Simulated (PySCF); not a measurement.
```xyz
18

C     3.4705   -0.1159    0.9224
C     2.8177   -0.3939   -0.0419
C     1.9414   -0.6395   -1.1768
N     0.6786    0.0674   -1.0743
N    -0.2909   -0.6127   -0.4277
C    -1.2861   -0.0416    0.1128
C    -1.4994    1.4496    0.2014
C    -2.3462   -0.9180    0.7011
H     4.0682    0.0955    1.7585
H     2.4444   -0.3244   -2.0992
H     1.7066   -1.7055   -1.2381
H     0.7792    1.0601   -0.8636
H    -2.3652    1.6721    0.8180
H    -1.6594    1.8726   -0.7914
H    -0.6261    1.9385    0.6392
H    -2.4568   -0.7127    1.7657
H    -3.3040   -0.7236    0.2188
H    -2.0811   -1.9616    0.5635
```

Geometry: GFN2-xTB.

Theory: PySCF 2.14.0, PBE0/pcSseg-1, SCF density, gas phase, non-relativistic.

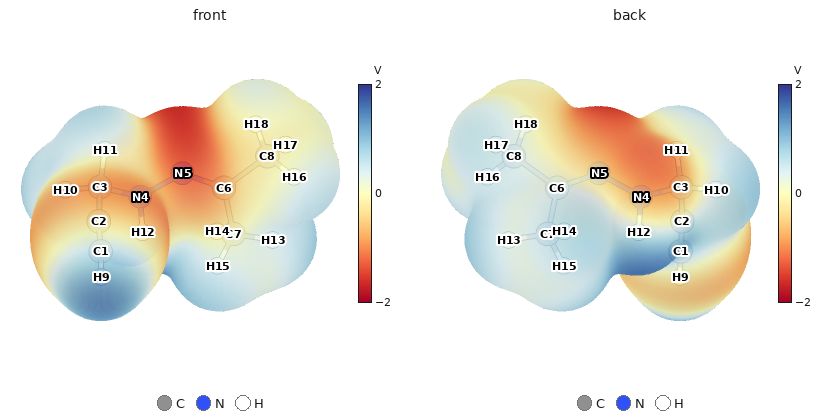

C$_{6}$H$_{10}$N$_{2}$ (SMILES C#CCNN=C(C)C). The molecular electrostatic potential painted on the density surface at 0.002 e/bohr³, seen from the front and from behind; red is negative and blue positive.

### Where is the surface potential most negative and most positive?

The most negative region (about −1.6 V) lies over N5, the most positive (about +1.5 V) over H9 and H12. N5 is a likely acceptor of a hydrogen bond.

### How polar is the molecule by this calculation?

Its dipole moment is 1.80 D.

Time and hardware: the PBE0/pcSseg-1 NMR shielding run behind this (18 atoms in its input) took 1.9 min of wall time on one thread (processor not recorded).
